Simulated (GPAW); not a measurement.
# A B chain with a Cl atom on top of one atom: converging a transmission, part 4 of 4

How do the numerical settings move the conductance of a B chain with a Cl atom on top of one atom?

GPAW 26.7.0; GPAW LCAO, PAW setups; Landauer transmission from Green's functions with principal layers (ASE), zero bias.

So far, transmission at the Fermi level (one spin): step 2 (base settings) 0.708; step 15 (varying the width of the vacuum box, box 6 Å) 0.683; step 16 (width of the vacuum box, box 7.5 × 7.5 Å) 0.713; step 17 (varying the width of the vacuum box, box 11 × 11 Å) 0.705; step 18 (varying the width of the vacuum box, box 13 × 13 Å) 0.703.

## (20) K-points along the lead: lead_nz = 2

The lead's own mesh along the current sets its density and potential; where the lead is aligned to the junction's end layer, a rigid shift drops out.

This step: GPAW LCAO, PAW setups; Landauer transmission from Green's functions with principal layers (ASE), zero bias (GPAW 26.7.0).

Contents of run.py:

```python
import json
import numpy as np
from ase import Atoms
from ase.transport.calculators import TransportCalculator
from gpaw import GPAW, FermiDirac
from gpaw.lcao.tools import get_lcao_hamiltonian
from scipy.linalg import eigh

# The junction with lead layers at both ends, along the third cell vector
device = Atoms(
    ['B', 'B', 'B', 'B', 'B', 'B', 'B', 'Cl', 'B', 'B', 'B', 'B', 'B', 'B'],
    positions=[
        [4.50000, 4.50000, 0.77500],
        [4.50000, 4.50000, 2.32500],
        [4.50000, 4.50000, 3.87500],
        [4.50000, 4.50000, 5.42500],
        [4.50000, 4.50000, 6.97500],
        [4.50000, 4.50000, 8.52500],
        [4.50000, 4.50000, 10.07500],
        [6.04420, 4.50000, 10.07500],
        [4.50000, 4.50000, 11.62500],
        [4.50000, 4.50000, 13.17500],
        [4.50000, 4.50000, 14.72500],
        [4.50000, 4.50000, 16.27500],
        [4.50000, 4.50000, 17.82500],
        [4.50000, 4.50000, 19.37500]],
    cell=[[9.0, 0.0, 0.0], [0.0, 9.0, 0.0], [0.0, 0.0, 20.15]],
    pbc=True)

# One principal layer of the lead: the first 4 atoms of the device
lead = Atoms(
    ['B', 'B', 'B', 'B'],
    positions=[
        [4.50000, 4.50000, 0.77500],
        [4.50000, 4.50000, 2.32500],
        [4.50000, 4.50000, 3.87500],
        [4.50000, 4.50000, 5.42500]],
    cell=[[9.0, 0.0, 0.0], [0.0, 9.0, 0.0], [0.0, 0.0, 6.2]],
    pbc=True)

settings = dict(mode='lcao', basis='dzp', xc='LDA', h=0.2,
                occupations=FermiDirac(0.1), maxiter=250,
                mixer=dict(beta=0.1, nmaxold=8, weight=100.0),
                convergence=dict(density=0.0001))
energies = np.arange(-3, 3 + 1e-9, 0.075)
eta = 0.0001
n1, n2 = 1, 1
# k and -k transmit alike, so half of the mesh across the current serves
mesh = [(i, j) for i in range(n1) for j in range(n2) if (i, j) <= (-i % n1, -j % n2)]
weights = np.array([1 if (i, j) == (-i % n1, -j % n2) else 2 for i, j in mesh]) / (n1 * n2)

# [... helper functions left out ...]
fermi_lead = ground_state(lead, (1, 1, 2), 'lead.txt')
fermi_device = ground_state(device, (1, 1, 4), 'device.txt')
# [... loop over the mesh left out, but for ...]
        # Shift the lead onto the potential of the device's first layer
        shift = ((H[:, 0, 0] - H0[:, 0, 0]) / S0[0, 0]).real.mean()
# [...]
kT = 8.617333e-5 * 200
bias = [0.1, 0.2, 0.5, 1.0, 1.5, 2.0]
# [... integrals and printing left out ...]
```

The run is started by

```sh
OMP_NUM_THREADS=1 OPENBLAS_NUM_THREADS=1 python run.py
```

What it wrote:

```text
basis functions: device 182, principal layer 52
Fermi level: lead -5.0934 eV, device -4.7194 eV; lead shifted by 0.0179 eV
largest coupling past the next layer 9.53e-05 eV, largest misfit of the first layer 0.078 eV
  E-E_F (eV)   T (one spin)  [channel counts left out]
    -3.000    4.5084e-01
    -2.925    3.9353e-01
    -2.850    3.4756e-01
    -2.775    3.1006e-01
    -2.700    2.7881e-01
    -2.625    2.5238e-01
    -2.550    2.2992e-01
    -2.475    2.1018e-01
    -2.400    1.8631e-01
    -2.325    7.9763e-02
    -2.250    5.0844e-08
    -2.175    3.1366e-10
    -2.100    2.1409e-11
    -2.025    3.5420e-12
    -1.950    1.2764e-12
    -1.875    8.4988e-13
[...]
2.475    1.1056e+00
     2.550    1.1100e+00
     2.625    1.1141e+00
     2.700    1.1178e+00
     2.775    1.1214e+00
     2.850    1.1245e+00
     2.925    1.1275e+00
     3.000    1.1302e+00
conductance at 200 K: 0.70709 G0 a cell; thermopower -1.122 uV/K
current from the zero-bias T(E) at 0.1 V: 5.4752 uA
current from the zero-bias T(E) at 0.2 V: 10.932 uA
current from the zero-bias T(E) at 0.5 V: 26.994 uA
current from the zero-bias T(E) at 1.0 V: 51.365 uA
current from the zero-bias T(E) at 1.5 V: 71.442 uA
current from the zero-bias T(E) at 2.0 V: 89.135 uA
```

Run time: 24 s. Hardware: 1 thread of Arm Neoverse V2, shared host; peak memory 0.66 GiB.

This step gave:

| Quantity | Value |
| --- | --- |
| conductance | 0.7071 G₀ |
| largest misfit of the first principal layer | 0.07830 eV |
| shift that aligns the lead | 0.01791 eV |
| transmission at the Fermi level (one spin) | 0.7080 |

One spin. Transmission, zone mean against energy, zero at the Fermi level:

```
energy (eV)  transmission, zone mean
     -3.000                    0.451
     -2.475                    0.210
     -2.025                  3.5e-12
     -1.500                        0
     -0.975                  2.6e-10
     -0.525                    0.366
      0.000                    0.708
      0.525                    0.753
      0.975                    0.855
      1.500                    0.990
      2.025                     1.07
      2.475                     1.11
      3.000                     1.13
```

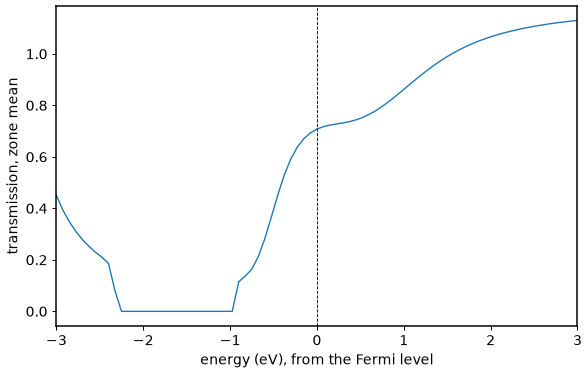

Transmission, zone mean against energy.

Not self-consistent under bias; the bias window is split evenly. Table of current through one cell, from the zero-bias transmission by bias:

```
bias (V)  current through one cell, from the zero-bias transmission (μA)
   0.100                                                            5.48
   0.200                                                            10.9
   0.500                                                            27.0
   1.000                                                            51.4
   1.500                                                            71.4
   2.000                                                            89.1
```

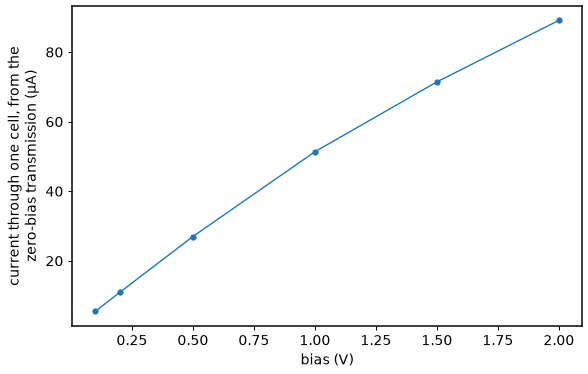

Current through one cell, from the zero-bias transmission against bias.

The conductance equals that of the base run to 0.2 %.

## (21) K-points along the lead: lead_nz = 4

run.py, as its differences from that of step 20:

```diff
@@ -52,3 +52,3 @@
 # [... helper functions left out ...]
-fermi_lead = ground_state(lead, (1, 1, 2), 'lead.txt')
+fermi_lead = ground_state(lead, (1, 1, 4), 'lead.txt')
 fermi_device = ground_state(device, (1, 1, 4), 'device.txt')
```

What it wrote:

```text
basis functions: device 182, principal layer 52
Fermi level: lead -5.0976 eV, device -4.7194 eV; lead shifted by 0.0201 eV
largest coupling past the next layer 9.53e-05 eV, largest misfit of the first layer 0.080 eV
  E-E_F (eV)   T (one spin)  [channel counts left out]
    -3.000    4.4935e-01
    -2.925    3.9202e-01
    -2.850    3.4646e-01
    -2.775    3.0975e-01
    -2.700    2.7954e-01
    -2.625    2.5419e-01
    -2.550    2.3252e-01
    -2.475    2.1276e-01
    -2.400    1.8644e-01
    -2.325    6.4025e-02
    -2.250    4.6050e-08
    -2.175    3.0076e-10
    -2.100    2.0893e-11
    -2.025    3.5276e-12
    -1.950    1.3091e-12
    -1.875    8.8885e-13
[...]
2.475    1.1054e+00
     2.550    1.1099e+00
     2.625    1.1141e+00
     2.700    1.1179e+00
     2.775    1.1215e+00
     2.850    1.1246e+00
     2.925    1.1276e+00
     3.000    1.1303e+00
conductance at 200 K: 0.70719 G0 a cell; thermopower -1.097 uV/K
current from the zero-bias T(E) at 0.1 V: 5.476 uA
current from the zero-bias T(E) at 0.2 V: 10.934 uA
current from the zero-bias T(E) at 0.5 V: 27 uA
current from the zero-bias T(E) at 1.0 V: 51.37 uA
current from the zero-bias T(E) at 1.5 V: 71.427 uA
current from the zero-bias T(E) at 2.0 V: 89.075 uA
```

Elapsed: 24 s, on 1 thread; peak memory 0.66 GiB.

Numbers from this step:

```
conductance                                 : 0.7072 G₀
largest misfit of the first principal layer : 0.08016 eV
shift that aligns the lead                  : 0.02009 eV
transmission at the Fermi level (one spin)  : 0.7081
```

One spin. Transmission, zone mean against energy, zero at the Fermi level:

```
energy (eV)  transmission, zone mean
     -3.000                    0.449
     -2.475                    0.213
     -2.025                  3.5e-12
     -1.500                        0
     -0.975                  2.5e-10
     -0.525                    0.365
      0.000                    0.708
      0.525                    0.753
      0.975                    0.856
      1.500                    0.990
      2.025                     1.07
      2.475                     1.11
      3.000                     1.13
```

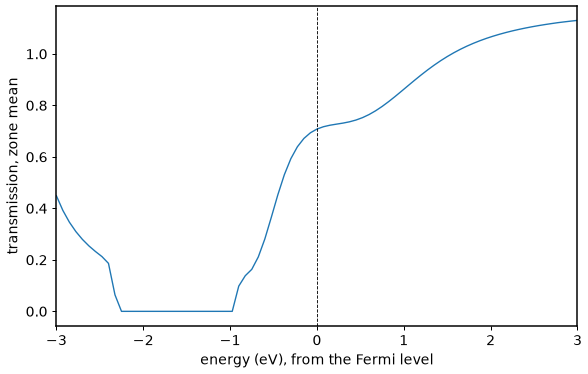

Transmission, zone mean, plotted against energy.

Not self-consistent under bias; the bias window is split evenly. The current through one cell, from the zero-bias transmission by bias:

```
bias (V)  current through one cell, from the zero-bias transmission (μA)
   0.100                                                            5.48
   0.200                                                            10.9
   0.500                                                            27.0
   1.000                                                            51.4
   1.500                                                            71.4
   2.000                                                            89.1
```

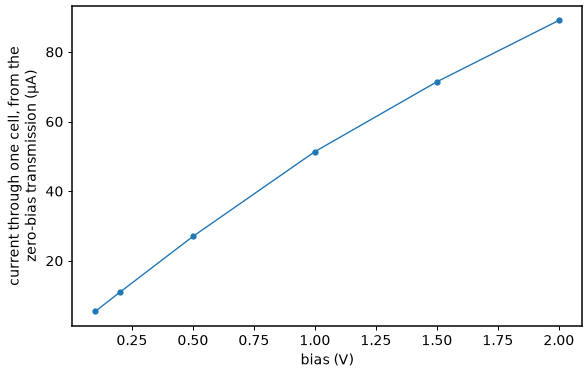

Current through one cell, from the zero-bias transmission against bias.

The conductance equals that of the base run to 0.2 %.

## (22) K-points along the lead: lead_nz = 8

run.py, as its differences from that of step 21:

```diff
@@ -52,3 +52,3 @@
 # [... helper functions left out ...]
-fermi_lead = ground_state(lead, (1, 1, 4), 'lead.txt')
+fermi_lead = ground_state(lead, (1, 1, 8), 'lead.txt')
 fermi_device = ground_state(device, (1, 1, 4), 'device.txt')
```

What it wrote:

```text
basis functions: device 182, principal layer 52
Fermi level: lead -5.0936 eV, device -4.7194 eV; lead shifted by 0.0246 eV
largest coupling past the next layer 9.53e-05 eV, largest misfit of the first layer 0.080 eV
  E-E_F (eV)   T (one spin)  [channel counts left out]
    -3.000    4.4923e-01
    -2.925    3.9189e-01
    -2.850    3.4637e-01
[...]
2.925    1.1276e+00
     3.000    1.1303e+00
conductance at 200 K: 0.70721 G0 a cell; thermopower -1.094 uV/K
current from the zero-bias T(E) at 0.1 V: 5.4762 uA
current from the zero-bias T(E) at 0.2 V: 10.934 uA
current from the zero-bias T(E) at 0.5 V: 27 uA
current from the zero-bias T(E) at 1.0 V: 51.371 uA
current from the zero-bias T(E) at 1.5 V: 71.425 uA
current from the zero-bias T(E) at 2.0 V: 89.055 uA
```

It took 24 s on 1 thread; peak memory 0.66 GiB.

One spin. Transmission, zone mean against energy, zero at the Fermi level:

```csv
energy (eV),"transmission, zone mean"
-3.000,0.449
-2.475,0.213
-2.025,3.5e-12
-1.500,0
-0.975,2.5e-10
-0.525,0.365
0.000,0.708
0.525,0.753
0.975,0.856
1.500,0.990
2.025,1.07
2.475,1.11
3.000,1.13
```

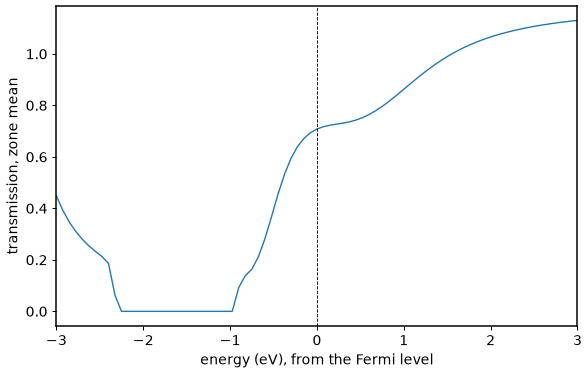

Transmission, zone mean, plotted against energy.

The conductance equals that of the base run to 0.2 %.

## (23) Varying the k-points along the lead: lead_nz = 30

run.py, as its differences from that of step 22:

```diff
@@ -52,3 +52,3 @@
 # [... helper functions left out ...]
-fermi_lead = ground_state(lead, (1, 1, 8), 'lead.txt')
+fermi_lead = ground_state(lead, (1, 1, 30), 'lead.txt')
 fermi_device = ground_state(device, (1, 1, 4), 'device.txt')
```

What it wrote:

```text
basis functions: device 182, principal layer 52
Fermi level: lead -5.0891 eV, device -4.7194 eV; lead shifted by 0.0292 eV
largest coupling past the next layer 9.53e-05 eV, largest misfit of the first layer 0.080 eV
  E-E_F (eV)   T (one spin)  [channel counts left out]
    -3.000    4.4921e-01
    -2.925    3.9187e-01
    -2.850    3.4636e-01
[...]
2.925    1.1276e+00
     3.000    1.1303e+00
conductance at 200 K: 0.70721 G0 a cell; thermopower -1.094 uV/K
current from the zero-bias T(E) at 0.1 V: 5.4762 uA
current from the zero-bias T(E) at 0.2 V: 10.934 uA
current from the zero-bias T(E) at 0.5 V: 27 uA
current from the zero-bias T(E) at 1.0 V: 51.371 uA
current from the zero-bias T(E) at 1.5 V: 71.425 uA
current from the zero-bias T(E) at 2.0 V: 89.052 uA
```

Run time: 27 s. Hardware: 1 thread; peak memory 0.66 GiB.

The conductance equals that of the base run to 0.2 %.

## (24) Convergence in the k-points along the lead

The runs and the base run on one axis.

This step: convergence of the conductance (GPAW 26.7.0).

The conductance stays at 0.707 G₀ for k-points along the lead from 2 to 30.

## (25) Results

```json
{
  "conductance at the base settings": "0.707 G₀",
  "range over the grid spacing (0.14 to 0.3 Å)": "0.702 to 0.707 G₀",
  "range over the energy step (0.0125 to 0.2 eV)": "0.706 to 0.708 G₀",
  "range over the width of the vacuum box (5 to 13 Å)": "0.536 to 0.712 G₀",
  "range over the k-points along the lead (2 to 30)": "0.707 to 0.707 G₀"
}
```

What this shows: At the base settings the conductance, averaged at 200 K, is 0.707 G₀. In the grid spacing, no value tried moves the conductance by 3 %. In the energy step, no value tried moves the conductance by 3 %. In the width of the vacuum box, 6 Å already gives the conductance within 3 % of the finest value tried; currents at finite bias may need more. In the k-points along the lead, no value tried moves the conductance by 3 %. T is read at the junction's Fermi level after the lead is aligned to it, so the test of the lead's mesh is blind to a shift of the lead's own level, and the junction's own mesh wasn't varied. Over the ranges tried, the width of the vacuum box moves it most, counted as a ratio. The geometry was built from estimated bond lengths and not relaxed, so the numbers describe this model structure. An evenly spaced straight chain is an idealisation: free chains tend to dimerise, zigzag or, where a band edge lies near the Fermi level, turn magnetic. The currents use the zero-bias T(E) throughout, which holds only while the bias is small against the distance to the nearest feature.

[Logs are printed without paths, hosts, clocks, repeated set-up lines and the standing remarks that a program may print on its own settings, such as how far it seeks lower states.]

[Hosts, paths, dates, database ids (printed as entryN), source tags and the programs' standing remarks are cut or masked in the printed files.]
